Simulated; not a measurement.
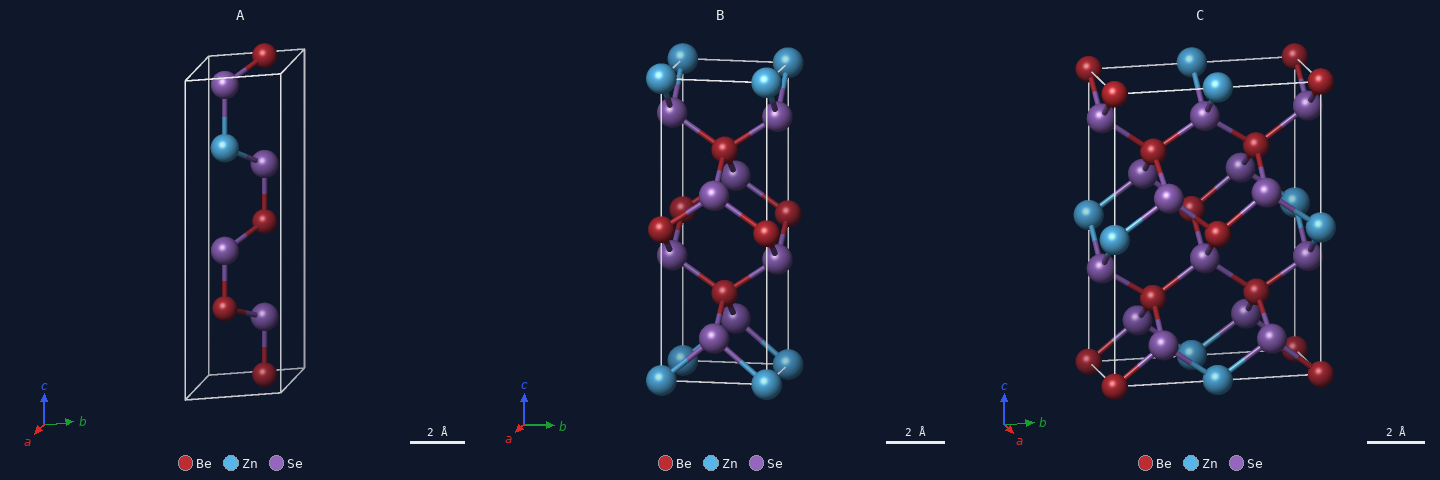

Three structures of Be3ZnSe4, each relaxed to rest (conventional cells in solid outline, small ones repeated, each panel with its own scale). Method: DFT PBE, scalar-relativistic, plane waves, PAW, without spin polarisation.

Name the structure in each panel.

Answer. A: 8 atoms a cell on a primitive hexagonal lattice, P3m1; B: 8 atoms a cell on a primitive tetragonal lattice, P-4m2; C: 16 atoms a cell on a base-centred orthorhombic lattice, Amm2.

Which of these is lowest in energy, and how far above it do the others lie?

Answer. B, then C (+10 meV/atom) and A (+20 meV/atom), energies at zero smearing.

Collect the results in a table.

Answer.
| panel | structure | E − E(lowest) (meV/atom) | volume (Å³/atom) | gap (eV) |
| --- | --- | --- | --- | --- |
| B | P-4m2 | 0 | 18.8 | 2.61 |
| C | Amm2 | 10 | 18.9 | 2.47 |
| A | P3m1 | 20 | 18.9 | 2.61 |

Some of these may be structure types tried for this composition rather than known phases, and the most stable form need not be among them. Gaps are taken on the k-mesh or band path of each run.

Timing: 3 timed runs behind this (PBE cell relaxation; inputs of 8 atoms) took 19 s to 1.7 min of wall time each, on one thread of Intel Xeon 6975P-C (Granite Rapids). The hosts were shared with other jobs. The program was a development build.
